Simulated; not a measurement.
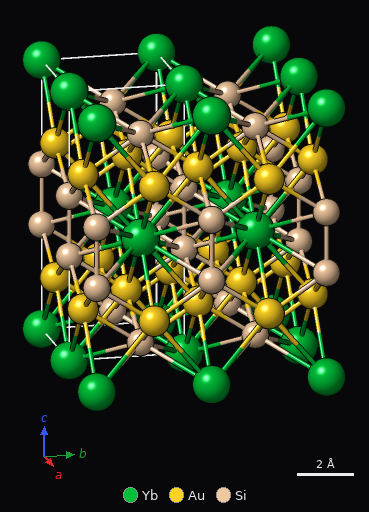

Starting structure of solid YbSi2Au2 (a generated structure, set up in I4/mmm). A ball-and-stick model of the conventional cell (2 times the calculation's cell), repeated 2 × 2 × 1 with one cell outlined, seen slightly off an axis. Lengths and directions refer to the drawn axes.

Level of theory: DFT r2SCAN, scalar-relativistic, plane waves, PAW.

The input:
```yaml
crystal:
  lattice:
    - [-2.1357979303, 2.1357979303, 5.0585977774]
    - [2.1357979303, -2.1357979303, 5.0585977774]
    - [2.1357979303, 2.1357979303, -5.0585977774]
  atoms:
    - { symbol: Yb, position: [0.0, 0.0, 0.0] }
    - { symbol: Au, position: [0.75, 0.25, 0.5] }
    - { symbol: Au, position: [0.25, 0.75, 0.5] }
    - { symbol: Si, position: [0.3874845966, 0.3874845966, 0.0] }
    - { symbol: Si, position: [0.6125154034, 0.6125154034, 0.0] }
basis:
  ecutwfc: 500
kpoints:
  mp_grid: { grid: [10, 10, 10] }
hamiltonian:
  xc: r2scan
scf:
  occupations: { method: gaussian, width: 0.05 }
output:
  forces: true
  stress: true
  eigenvalues: true
  write_density: true
  write_potential: true
  elf: true
  volumetric_format: npy
relax:
  adjacent_minimum: "off"
  f_tol: 0.005
  max_steps: 80
  cell: { stress_tol: 0.05 }
```

Command:
```bash
dft run input.yaml --threads 8 --pin off --max-ram 14336MiB --backend cpu --events-out ev --progress --plain --runs-dir out
```

Where does the relaxation end?

Over 2 accepted moves (3 points after the start) the energy falls by 1.4 meV per cell of the calculation. The largest force component goes from 0.11 to 0.0035 eV/Å. Pressure: 0.01 GPa at the start and 0.04 GPa at the end. At 1 point the geometry stayed and the basis and grid were re-selected for the new cell (energy shift of less than 0.05 meV per cell of the calculation at most each time). The largest moves relative to the cell, 0.009 Å, are those of Si4 and Si5. Si5 goes along +c. Au and Yb stay in place. The volume changes by +0.1 %, with a = b 4.272 → 4.284 Å (+0.3 %), c 10.117 → 10.066 Å (−0.5 %). Some distances before and after: Yb1–Si4 3.228 → 3.237 Å, Si4–Si5 2.277 → 2.284 Å, Yb1–Au2 3.310 → 3.305 Å. The space group stays I4/mmm (No. 139). Cost: 37 s on 8 threads of Arm Neoverse V1, with other jobs on the host, peak memory 1.2 GiB.

Final geometry:

```xyz
5
Lattice="-2.1421 2.1421 5.0332 2.1421 -2.1421 5.0332 2.1421 2.1421 -5.0332" Properties=species:S:1:pos:R:3 pbc="T T T"
Yb    0.0000    0.0000   10.0665
Au    0.0000    2.1421    2.5166
Au    2.1421    0.0000    2.5166
Si    0.0000    0.0000    3.8912
Si    0.0000    0.0000    6.1752
```

Limits of the set-up: 4f states are treated without a Hubbard U.
